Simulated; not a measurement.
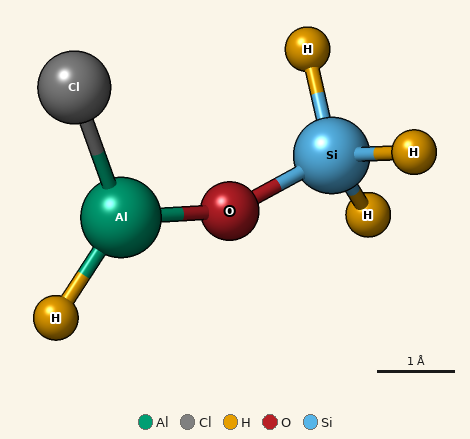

*The structure as given in the input (ball-and-stick view, seen at a tilt). Sticks mark near contacts.*

AlSiH4ClO: molecular dynamics (part 1 of 2)

- system: AlSiH4ClO
- method: RKS PBE0-D4/def2-mTZVP

It belongs to a series of runs on one base structure; here: dynamics from the start.

Log:
```
Engine: dft, aarch64-unknown-linux-gnu
Functional definition: PBE0
  parameter a = 0.25
  parameter kappa = 0.804
  parameter beta = 0.06672455060314922
  exchange = (1 - a)*pbe_x(kappa = kappa, mu = beta*pi^2/3) + a*exact_x
  correlation = pbe_c(beta = beta)
1002 factors; integrals over basis functions are off by at most 6.0e-4 eV
mean field evaluation 1: about -29096.3449 eV, gradient 5.8e1 eV
mean field evaluation 2: about -29079.1155 eV, gradient 1.1e2 eV
mean field evaluation 4: about -29101.8318 eV, gradient 4.4e0 eV
mean field evaluation 8: about -29101.9013 eV, gradient 1.1e-1 eV
mean field evaluation 16: about -29101.9014 eV, gradient 4.0e-5 eV
mean field -29101.90136535 eV, -1069.4751491993 hartree, gradient 4.0e-5 eV, S^2 0.000000; 0 other end points of the search recorded, 0 dependent functions left out
the calculation of the forces begins
reference -29101.90140088 eV, -1069.4751505050 hartree; 28, 28 occupied and 74, 74 virtual orbitals, 1002 factors
md step     0: t =     0.00 fs  T =   300.0 K  F+E_penalty+E_count = -29102.04944160 eV  E_kin = 0.232668 eV  conserved = -29101.81677360 eV  (25 SCF iters)
these checks for a lower state are left out or cut short: starts, cluster_reference, orbital_swaps, neighbouring_geometries, increment
1002 factors; integrals over basis functions are off by at most 6.0e-4 eV
mean field -29101.89988980 eV, -1069.4750949741 hartree, gradient 1.9e-5 eV, S^2 0.000000; 0 other end points of the search recorded, 0 dependent functions left out
the calculation of the forces begins
reference -29101.89992535 eV, -1069.4750962803 hartree; 28, 28 occupied and 74, 74 virtual orbitals, 1002 factors
md step     1: t =     0.50 fs  T =   298.1 K  F+E_penalty+E_count = -29102.04796601 eV  E_kin = 0.231201 eV  conserved = -29101.81676490 eV  (23 SCF iters)
[... from here on the SCF iterations and repeated set-up lines of each step are left out, up to the last step ...]
md step     2: t =     1.00 fs  T =   292.5 K  F+E_penalty+E_count = -29102.04360949 eV  E_kin = 0.226866 eV  conserved = -29101.81674397 eV  (23 SCF iters)
md step     3: t =     1.50 fs  T =   283.6 K  F+E_penalty+E_count = -29102.03669636 eV  E_kin = 0.219983 eV  conserved = -29101.81671287 eV  (23 SCF iters)
md step     4: t =     2.00 fs  T =   272.1 K  F+E_penalty+E_count = -29102.02771387 eV  E_kin = 0.211040 eV  conserved = -29101.81667425 eV  (23 SCF iters)
md step     5: t =     2.50 fs  T =   258.7 K  F+E_penalty+E_count = -29102.01726960 eV  E_kin = 0.200638 eV  conserved = -29101.81663137 eV  (23 SCF iters)
md step     6: t =     3.00 fs  T =   244.3 K  F+E_penalty+E_count = -29102.00604201 eV  E_kin = 0.189455 eV  conserved = -29101.81658731 eV  (23 SCF iters)
md step     7: t =     3.50 fs  T =   229.7 K  F+E_penalty+E_count = -29101.99473006 eV  E_kin = 0.178185 eV  conserved = -29101.81654526 eV  (23 SCF iters)
md step     8: t =     4.00 fs  T =   216.0 K  F+E_penalty+E_count = -29101.98400333 eV  E_kin = 0.167495 eV  conserved = -29101.81650783 eV  (23 SCF iters)
md step     9: t =     4.50 fs  T =   203.7 K  F+E_penalty+E_count = -29101.97445769 eV  E_kin = 0.157980 eV  conserved = -29101.81647737 eV  (23 SCF iters)
md step    10: t =     5.00 fs  T =   193.6 K  F+E_penalty+E_count = -29101.96657788 eV  E_kin = 0.150122 eV  conserved = -29101.81645577 eV  (23 SCF iters)
md step    11: t =     5.50 fs  T =   186.0 K  F+E_penalty+E_count = -29101.96070913 eV  E_kin = 0.144265 eV  conserved = -29101.81644399 eV  (23 SCF iters)
md step    12: t =     6.00 fs  T =   181.3 K  F+E_penalty+E_count = -29101.95704024 eV  E_kin = 0.140598 eV  conserved = -29101.81644240 eV  (23 SCF iters)
md step    13: t =     6.50 fs  T =   179.4 K  F+E_penalty+E_count = -29101.95559741 eV  E_kin = 0.139147 eV  conserved = -29101.81645066 eV  (23 SCF iters)
md step    14: t =     7.00 fs  T =   180.2 K  F+E_penalty+E_count = -29101.95624926 eV  E_kin = 0.139781 eV  conserved = -29101.81646785 eV  (23 SCF iters)
md step    15: t =     7.50 fs  T =   183.4 K  F+E_penalty+E_count = -29101.95872187 eV  E_kin = 0.142229 eV  conserved = -29101.81649263 eV  (23 SCF iters)
md step    16: t =     8.00 fs  T =   188.4 K  F+E_penalty+E_count = -29101.96262189 eV  E_kin = 0.146099 eV  conserved = -29101.81652290 eV  (23 SCF iters)
md step    17: t =     8.50 fs  T =   194.6 K  F+E_penalty+E_count = -29101.96746771 eV  E_kin = 0.150911 eV  conserved = -29101.81655660 eV  (23 SCF iters)
md step    18: t =     9.00 fs  T =   201.3 K  F+E_penalty+E_count = -29101.97272451 eV  E_kin = 0.156133 eV  conserved = -29101.81659125 eV  (23 SCF iters)
md step    19: t =     9.50 fs  T =   207.9 K  F+E_penalty+E_count = -29101.97784329 eV  E_kin = 0.161219 eV  conserved = -29101.81662442 eV  (23 SCF iters)
md step    20: t =    10.00 fs  T =   213.6 K  F+E_penalty+E_count = -29101.98230094 eV  E_kin = 0.165647 eV  conserved = -29101.81665366 eV  (23 SCF iters)
md step    21: t =    10.50 fs  T =   217.9 K  F+E_penalty+E_count = -29101.98563985 eV  E_kin = 0.168963 eV  conserved = -29101.81667662 eV  (26 SCF iters)
md step    22: t =    11.00 fs  T =   220.2 K  F+E_penalty+E_count = -29101.98750477 eV  E_kin = 0.170813 eV  conserved = -29101.81669130 eV  (23 SCF iters)
md step    23: t =    11.50 fs  T =   220.5 K  F+E_penalty+E_count = -29101.98767446 eV  E_kin = 0.170978 eV  conserved = -29101.81669620 eV  (23 SCF iters)
md step    24: t =    12.00 fs  T =   218.4 K  F+E_penalty+E_count = -29101.98608508 eV  E_kin = 0.169395 eV  conserved = -29101.81669055 eV  (23 SCF iters)
md step    25: t =    12.50 fs  T =   214.3 K  F+E_penalty+E_count = -29101.98284219 eV  E_kin = 0.166168 eV  conserved = -29101.81667424 eV  (23 SCF iters)
md step    26: t =    13.00 fs  T =   208.3 K  F+E_penalty+E_count = -29101.97821944 eV  E_kin = 0.161571 eV  conserved = -29101.81664837 eV  (23 SCF iters)
md step    27: t =    13.50 fs  T =   201.2 K  F+E_penalty+E_count = -29101.97264054 eV  E_kin = 0.156025 eV  conserved = -29101.81661513 eV  (23 SCF iters)
md step    28: t =    14.00 fs  T =   193.5 K  F+E_penalty+E_count = -29101.96664493 eV  E_kin = 0.150067 eV  conserved = -29101.81657751 eV  (23 SCF iters)
md step    29: t =    14.50 fs  T =   186.1 K  F+E_penalty+E_count = -29101.96083860 eV  E_kin = 0.144299 eV  conserved = -29101.81653925 eV  (23 SCF iters)
md step    30: t =    15.00 fs  T =   179.7 K  F+E_penalty+E_count = -29101.95583407 eV  E_kin = 0.139330 eV  conserved = -29101.81650452 eV  (23 SCF iters)
md step    31: t =    15.50 fs  T =   175.0 K  F+E_penalty+E_count = -29101.95218523 eV  E_kin = 0.135708 eV  conserved = -29101.81647726 eV  (23 SCF iters)
md step    32: t =    16.00 fs  T =   172.6 K  F+E_penalty+E_count = -29101.95032557 eV  E_kin = 0.133865 eV  conserved = -29101.81646065 eV  (23 SCF iters)
md step    33: t =    16.50 fs  T =   172.9 K  F+E_penalty+E_count = -29101.95051812 eV  E_kin = 0.134061 eV  conserved = -29101.81645694 eV  (23 SCF iters)
md step    34: t =    17.00 fs  T =   175.8 K  F+E_penalty+E_count = -29101.95282278 eV  E_kin = 0.136356 eV  conserved = -29101.81646642 eV  (23 SCF iters)
md step    35: t =    17.50 fs  T =   181.3 K  F+E_penalty+E_count = -29101.95708866 eV  E_kin = 0.140600 eV  conserved = -29101.81648824 eV  (23 SCF iters)
md step    36: t =    18.00 fs  T =   188.8 K  F+E_penalty+E_count = -29101.96296938 eV  E_kin = 0.146449 eV  conserved = -29101.81651991 eV  (23 SCF iters)
md step    37: t =    18.50 fs  T =   197.8 K  F+E_penalty+E_count = -29101.96996142 eV  E_kin = 0.153404 eV  conserved = -29101.81655787 eV  (23 SCF iters)
md step    38: t =    19.00 fs  T =   207.4 K  F+E_penalty+E_count = -29101.97745941 eV  E_kin = 0.160861 eV  conserved = -29101.81659819 eV  (23 SCF iters)
md step    39: t =    19.50 fs  T =   216.9 K  F+E_penalty+E_count = -29101.98481981 eV  E_kin = 0.168183 eV  conserved = -29101.81663659 eV  (23 SCF iters)
md step    40: t =    20.00 fs  T =   225.3 K  F+E_penalty+E_count = -29101.99142684 eV  E_kin = 0.174757 eV  conserved = -29101.81666937 eV  (23 SCF iters)
md step    41: t =    20.50 fs  T =   232.2 K  F+E_penalty+E_count = -29101.99675115 eV  E_kin = 0.180057 eV  conserved = -29101.81669366 eV  (23 SCF iters)
md step    42: t =    21.00 fs  T =   236.8 K  F+E_penalty+E_count = -29102.00039615 eV  E_kin = 0.183689 eV  conserved = -29101.81670758 eV  (23 SCF iters)
md step    43: t =    21.50 fs  T =   239.1 K  F+E_penalty+E_count = -29102.00212803 eV  E_kin = 0.185418 eV  conserved = -29101.81671044 eV  (23 SCF iters)
md step    44: t =    22.00 fs  T =   238.8 K  F+E_penalty+E_count = -29102.00188769 eV  E_kin = 0.185185 eV  conserved = -29101.81670259 eV  (26 SCF iters)
md step    45: t =    22.50 fs  T =   236.1 K  F+E_penalty+E_count = -29101.99978557 eV  E_kin = 0.183100 eV  conserved = -29101.81668546 eV  (23 SCF iters)
md step    46: t =    23.00 fs  T =   231.3 K  F+E_penalty+E_count = -29101.99608086 eV  E_kin = 0.179420 eV  conserved = -29101.81666108 eV  (23 SCF iters)
md step    47: t =    23.50 fs  T =   225.0 K  F+E_penalty+E_count = -29101.99114939 eV  E_kin = 0.174517 eV  conserved = -29101.81663193 eV  (23 SCF iters)
md step    48: t =    24.00 fs  T =   217.7 K  F+E_penalty+E_count = -29101.98544402 eV  E_kin = 0.168843 eV  conserved = -29101.81660087 eV  (23 SCF iters)
md step    49: t =    24.50 fs  T =   210.0 K  F+E_penalty+E_count = -29101.97945107 eV  E_kin = 0.162881 eV  conserved = -29101.81657057 eV  (23 SCF iters)
md step    50: t =    25.00 fs  T =   202.6 K  F+E_penalty+E_count = -29101.97364786 eV  E_kin = 0.157105 eV  conserved = -29101.81654322 eV  (23 SCF iters)
md step    51: t =    25.50 fs  T =   195.9 K  F+E_penalty+E_count = -29101.96846499 eV  E_kin = 0.151944 eV  conserved = -29101.81652102 eV  (23 SCF iters)
md step    52: t =    26.00 fs  T =   190.5 K  F+E_penalty+E_count = -29101.96425415 eV  E_kin = 0.147749 eV  conserved = -29101.81650528 eV  (23 SCF iters)
md step    53: t =    26.50 fs  T =   186.7 K  F+E_penalty+E_count = -29101.96126589 eV  E_kin = 0.144769 eV  conserved = -29101.81649684 eV  (23 SCF iters)
md step    54: t =    27.00 fs  T =   184.6 K  F+E_penalty+E_count = -29101.95963591 eV  E_kin = 0.143140 eV  conserved = -29101.81649578 eV  (23 SCF iters)
md step    55: t =    27.50 fs  T =   184.2 K  F+E_penalty+E_count = -29101.95938165 eV  E_kin = 0.142880 eV  conserved = -29101.81650189 eV  (23 SCF iters)
md step    56: t =    28.00 fs  T =   185.5 K  F+E_penalty+E_count = -29101.96040649 eV  E_kin = 0.143892 eV  conserved = -29101.81651438 eV  (23 SCF iters)
md step    57: t =    28.50 fs  T =   188.2 K  F+E_penalty+E_count = -29101.96251214 eV  E_kin = 0.145980 eV  conserved = -29101.81653222 eV  (23 SCF iters)
md step    58: t =    29.00 fs  T =   191.9 K  F+E_penalty+E_count = -29101.96541614 eV  E_kin = 0.148862 eV  conserved = -29101.81655379 eV  (23 SCF iters)
md step    59: t =    29.50 fs  T =   196.2 K  F+E_penalty+E_count = -29101.96877494 eV  E_kin = 0.152197 eV  conserved = -29101.81657769 eV  (23 SCF iters)
md step    60: t =    30.00 fs  T =   200.6 K  F+E_penalty+E_count = -29101.97220883 eV  E_kin = 0.155607 eV  conserved = -29101.81660212 eV  (23 SCF iters)
md step    61: t =    30.50 fs  T =   204.6 K  F+E_penalty+E_count = -29101.97532971 eV  E_kin = 0.158704 eV  conserved = -29101.81662539 eV  (23 SCF iters)
md step    62: t =    31.00 fs  T =   207.8 K  F+E_penalty+E_count = -29101.97776905 eV  E_kin = 0.161123 eV  conserved = -29101.81664581 eV  (23 SCF iters)
md step    63: t =    31.50 fs  T =   209.6 K  F+E_penalty+E_count = -29101.97920562 eV  E_kin = 0.162544 eV  conserved = -29101.81666180 eV  (23 SCF iters)
md step    64: t =    32.00 fs  T =   209.8 K  F+E_penalty+E_count = -29101.97939119 eV  E_kin = 0.162719 eV  conserved = -29101.81667186 eV  (23 SCF iters)
md step    65: t =    32.50 fs  T =   208.2 K  F+E_penalty+E_count = -29101.97817290 eV  E_kin = 0.161498 eV  conserved = -29101.81667494 eV  (23 SCF iters)
md step    66: t =    33.00 fs  T =   204.8 K  F+E_penalty+E_count = -29101.97550988 eV  E_kin = 0.158839 eV  conserved = -29101.81667048 eV  (23 SCF iters)
md step    67: t =    33.50 fs  T =   199.6 K  F+E_penalty+E_count = -29101.97148207 eV  E_kin = 0.154824 eV  conserved = -29101.81665845 eV  (26 SCF iters)
md step    68: t =    34.00 fs  T =   193.0 K  F+E_penalty+E_count = -29101.96628954 eV  E_kin = 0.149650 eV  conserved = -29101.81663962 eV  (23 SCF iters)
md step    69: t =    34.50 fs  T =   185.2 K  F+E_penalty+E_count = -29101.96024064 eV  E_kin = 0.143625 eV  conserved = -29101.81661540 eV  (23 SCF iters)
md step    70: t =    35.00 fs  T =   176.8 K  F+E_penalty+E_count = -29101.95372881 eV  E_kin = 0.137141 eV  conserved = -29101.81658773 eV  (23 SCF iters)
md step    71: t =    35.50 fs  T =   168.4 K  F+E_penalty+E_count = -29101.94720010 eV  E_kin = 0.130641 eV  conserved = -29101.81655924 eV  (23 SCF iters)
md step    72: t =    36.00 fs  T =   160.6 K  F+E_penalty+E_count = -29101.94111284 eV  E_kin = 0.124580 eV  conserved = -29101.81653259 eV  (23 SCF iters)
md step    73: t =    36.50 fs  T =   153.9 K  F+E_penalty+E_count = -29101.93589536 eV  E_kin = 0.119385 eV  conserved = -29101.81651036 eV  (23 SCF iters)
md step    74: t =    37.00 fs  T =   148.8 K  F+E_penalty+E_count = -29101.93190573 eV  E_kin = 0.115411 eV  conserved = -29101.81649452 eV  (23 SCF iters)
md step    75: t =    37.50 fs  T =   145.6 K  F+E_penalty+E_count = -29101.92939940 eV  E_kin = 0.112913 eV  conserved = -29101.81648651 eV  (23 SCF iters)
md step    76: t =    38.00 fs  T =   144.4 K  F+E_penalty+E_count = -29101.92850753 eV  E_kin = 0.112021 eV  conserved = -29101.81648680 eV  (23 SCF iters)
md step    77: t =    38.50 fs  T =   145.4 K  F+E_penalty+E_count = -29101.92922891 eV  E_kin = 0.112734 eV  conserved = -29101.81649505 eV  (23 SCF iters)
md step    78: t =    39.00 fs  T =   148.2 K  F+E_penalty+E_count = -29101.93143516 eV  E_kin = 0.114925 eV  conserved = -29101.81651021 eV  (23 SCF iters)
md step    79: t =    39.50 fs  T =   152.6 K  F+E_penalty+E_count = -29101.93488721 eV  E_kin = 0.118357 eV  conserved = -29101.81653055 eV  (23 SCF iters)
md step    80: t =    40.00 fs  T =   158.2 K  F+E_penalty+E_count = -29101.93926097 eV  E_kin = 0.122707 eV  conserved = -29101.81655427 eV  (23 SCF iters)
md step    81: t =    40.50 fs  T =   164.5 K  F+E_penalty+E_count = -29101.94417751 eV  E_kin = 0.127598 eV  conserved = -29101.81657931 eV  (23 SCF iters)
md step    82: t =    41.00 fs  T =   171.0 K  F+E_penalty+E_count = -29101.94923583 eV  E_kin = 0.132632 eV  conserved = -29101.81660362 eV  (23 SCF iters)
md step    83: t =    41.50 fs  T =   177.2 K  F+E_penalty+E_count = -29101.95404489 eV  E_kin = 0.137419 eV  conserved = -29101.81662542 eV  (23 SCF iters)
md step    84: t =    42.00 fs  T =   182.6 K  F+E_penalty+E_count = -29101.95825260 eV  E_kin = 0.141609 eV  conserved = -29101.81664312 eV  (23 SCF iters)
md step    85: t =    42.50 fs  T =   186.9 K  F+E_penalty+E_count = -29101.96157039 eV  E_kin = 0.144915 eV  conserved = -29101.81665566 eV  (23 SCF iters)
md step    86: t =    43.00 fs  T =   189.7 K  F+E_penalty+E_count = -29101.96379118 eV  E_kin = 0.147129 eV  conserved = -29101.81666236 eV  (22 SCF iters)
md step    87: t =    43.50 fs  T =   191.0 K  F+E_penalty+E_count = -29101.96480019 eV  E_kin = 0.148137 eV  conserved = -29101.81666302 eV  (23 SCF iters)
md step    88: t =    44.00 fs  T =   190.7 K  F+E_penalty+E_count = -29101.96457769 eV  E_kin = 0.147920 eV  conserved = -29101.81665802 eV  (23 SCF iters)
md step    89: t =    44.50 fs  T =   189.0 K  F+E_penalty+E_count = -29101.96319368 eV  E_kin = 0.146545 eV  conserved = -29101.81664834 eV  (23 SCF iters)
md step    90: t =    45.00 fs  T =   185.9 K  F+E_penalty+E_count = -29101.96079444 eV  E_kin = 0.144160 eV  conserved = -29101.81663481 eV  (26 SCF iters)
md step    91: t =    45.50 fs  T =   181.8 K  F+E_penalty+E_count = -29101.95758479 eV  E_kin = 0.140966 eV  conserved = -29101.81661899 eV  (23 SCF iters)
md step    92: t =    46.00 fs  T =   176.9 K  F+E_penalty+E_count = -29101.95380541 eV  E_kin = 0.137203 eV  conserved = -29101.81660256 eV  (23 SCF iters)
md step    93: t =    46.50 fs  T =   171.6 K  F+E_penalty+E_count = -29101.94970879 eV  E_kin = 0.133122 eV  conserved = -29101.81658678 eV  (23 SCF iters)
md step    94: t =    47.00 fs  T =   166.3 K  F+E_penalty+E_count = -29101.94553740 eV  E_kin = 0.128964 eV  conserved = -29101.81657297 eV  (23 SCF iters)
md step    95: t =    47.50 fs  T =   161.1 K  F+E_penalty+E_count = -29101.94150394 eV  E_kin = 0.124942 eV  conserved = -29101.81656193 eV  (23 SCF iters)
md step    96: t =    48.00 fs  T =   156.3 K  F+E_penalty+E_count = -29101.93777713 eV  E_kin = 0.121223 eV  conserved = -29101.81655437 eV  (23 SCF iters)
md step    97: t =    48.50 fs  T =   152.0 K  F+E_penalty+E_count = -29101.93447195 eV  E_kin = 0.117921 eV  conserved = -29101.81655049 eV  (23 SCF iters)
md step    98: t =    49.00 fs  T =   148.4 K  F+E_penalty+E_count = -29101.93164598 eV  E_kin = 0.115096 eV  conserved = -29101.81655013 eV  (23 SCF iters)
md step    99: t =    49.50 fs  T =   145.4 K  F+E_penalty+E_count = -29101.92930091 eV  E_kin = 0.112748 eV  conserved = -29101.81655298 eV  (23 SCF iters)
md step   100: t =    50.00 fs  T =   142.9 K  F+E_penalty+E_count = -29101.92738836 eV  E_kin = 0.110830 eV  conserved = -29101.81655863 eV  (23 SCF iters)
md step   101: t =    50.50 fs  T =   140.9 K  F+E_penalty+E_count = -29101.92581884 eV  E_kin = 0.109253 eV  conserved = -29101.81656601 eV  (23 SCF iters)
md step   102: t =    51.00 fs  T =   139.1 K  F+E_penalty+E_count = -29101.92447523 eV  E_kin = 0.107901 eV  conserved = -29101.81657435 eV  (23 SCF iters)
md step   103: t =    51.50 fs  T =   137.5 K  F+E_penalty+E_count = -29101.92322695 eV  E_kin = 0.106644 eV  conserved = -29101.81658262 eV  (22 SCF iters)
md step   104: t =    52.00 fs  T =   135.8 K  F+E_penalty+E_count = -29101.92194621 eV  E_kin = 0.105356 eV  conserved = -29101.81658978 eV  (23 SCF iters)
md step   105: t =    52.50 fs  T =   134.0 K  F+E_penalty+E_count = -29101.92052449 eV  E_kin = 0.103930 eV  conserved = -29101.81659485 eV  (23 SCF iters)
md step   106: t =    53.00 fs  T =   131.9 K  F+E_penalty+E_count = -29101.91888813 eV  E_kin = 0.102291 eV  conserved = -29101.81659697 eV  (23 SCF iters)
md step   107: t =    53.50 fs  T =   129.5 K  F+E_penalty+E_count = -29101.91701149 eV  E_kin = 0.100416 eV  conserved = -29101.81659556 eV  (23 SCF iters)
md step   108: t =    54.00 fs  T =   126.8 K  F+E_penalty+E_count = -29101.91492585 eV  E_kin = 0.098335 eV  conserved = -29101.81659038 eV  (23 SCF iters)
md step   109: t =    54.50 fs  T =   124.0 K  F+E_penalty+E_count = -29101.91272218 eV  E_kin = 0.096140 eV  conserved = -29101.81658173 eV  (23 SCF iters)
md step   110: t =    55.00 fs  T =   121.2 K  F+E_penalty+E_count = -29101.91054626 eV  E_kin = 0.093976 eV  conserved = -29101.81657043 eV  (23 SCF iters)
md step   111: t =    55.50 fs  T =   118.7 K  F+E_penalty+E_count = -29101.90858515 eV  E_kin = 0.092027 eV  conserved = -29101.81655782 eV  (23 SCF iters)
md step   112: t =    56.00 fs  T =   116.7 K  F+E_penalty+E_count = -29101.90704569 eV  E_kin = 0.090500 eV  conserved = -29101.81654563 eV  (23 SCF iters)
md step   113: t =    56.50 fs  T =   115.5 K  F+E_penalty+E_count = -29101.90612690 eV  E_kin = 0.089591 eV  conserved = -29101.81653597 eV  (26 SCF iters)
md step   114: t =    57.00 fs  T =   115.3 K  F+E_penalty+E_count = -29101.90598901 eV  E_kin = 0.089459 eV  conserved = -29101.81653037 eV  (23 SCF iters)
md step   115: t =    57.50 fs  T =   116.3 K  F+E_penalty+E_count = -29101.90672595 eV  E_kin = 0.090196 eV  conserved = -29101.81653037 eV  (23 SCF iters)
md step   116: t =    58.00 fs  T =   118.4 K  F+E_penalty+E_count = -29101.90834367 eV  E_kin = 0.091807 eV  conserved = -29101.81653660 eV  (23 SCF iters)
md step   117: t =    58.50 fs  T =   121.5 K  F+E_penalty+E_count = -29101.91075073 eV  E_kin = 0.094202 eV  conserved = -29101.81654866 eV  (23 SCF iters)
md step   118: t =    59.00 fs  T =   125.3 K  F+E_penalty+E_count = -29101.91376338 eV  E_kin = 0.097198 eV  conserved = -29101.81656534 eV  (23 SCF iters)
md step   119: t =    59.50 fs  T =   129.6 K  F+E_penalty+E_count = -29101.91712472 eV  E_kin = 0.100540 eV  conserved = -29101.81658469 eV  (22 SCF iters)
md step   120: t =    60.00 fs  T =   134.0 K  F+E_penalty+E_count = -29101.92053540 eV  E_kin = 0.103931 eV  conserved = -29101.81660412 eV  (23 SCF iters)
md step   121: t =    60.50 fs  T =   138.1 K  F+E_penalty+E_count = -29101.92369152 eV  E_kin = 0.107070 eV  conserved = -29101.81662140 eV  (23 SCF iters)
```

Run time: the PBE0-D4/def2-mTZVP dynamics run behind this (8 atoms in its input) took 5.4 min of wall time on 2 threads of Arm Neoverse V2, with a peak memory of 0.21 GiB. The command was `dft run input.yaml --threads 2 --pin off --max-ram 3072MiB --backend cpu --events-out ev --progress --plain --runs-dir out`. The host was shared, and the program was a development build.
